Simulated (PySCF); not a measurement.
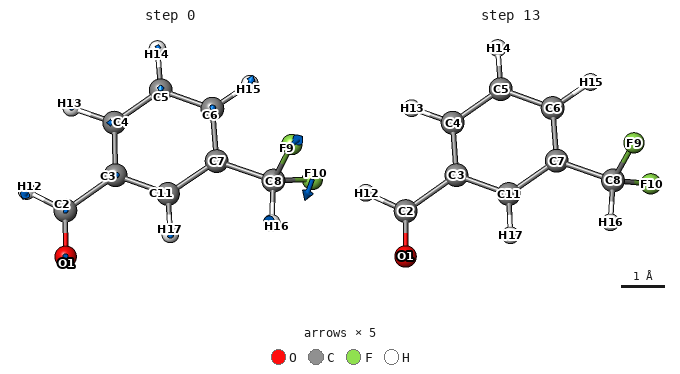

The structure of C8H6F2O before (left) and after (right) a relaxation, at one scale. The blue arrows give the displacements, 5 times their true length.

The picture is a ball-and-stick view, seen at a tilt.

The start comes from GFN2-xTB. Its atoms were then displaced at random by about 0.01 Å.

Method: PBE0-D3(BJ)/def2-SVP geometry optimisation, gas phase in PySCF. 

What changed between the two?

Answer. The energy falls by 18.2 kJ/mol in 13 geometry steps. F10 moves most after the best rigid fit: 0.12 Å. Largest moves by element: F 0.12 Å, H 0.08 Å, C 0.04 Å, O 0.02 Å. Among the contacts that change: C4–H13 1.140 → 1.094 Å, C4–C5 1.349 → 1.395 Å, C11–H17 1.070 → 1.094 Å, O1–C2 1.225 → 1.205 Å. Among the angles between lasting bonds that change: C3–C4–H13 116.6° → 119.6°, C3–C4–C5 123.0° → 120.1°, C2–C3–C4 123.4° → 120.5°. Cost: 3.7 min on 1 thread of Intel(R) Xeon(R) Platinum 8488C, with other jobs on the host.
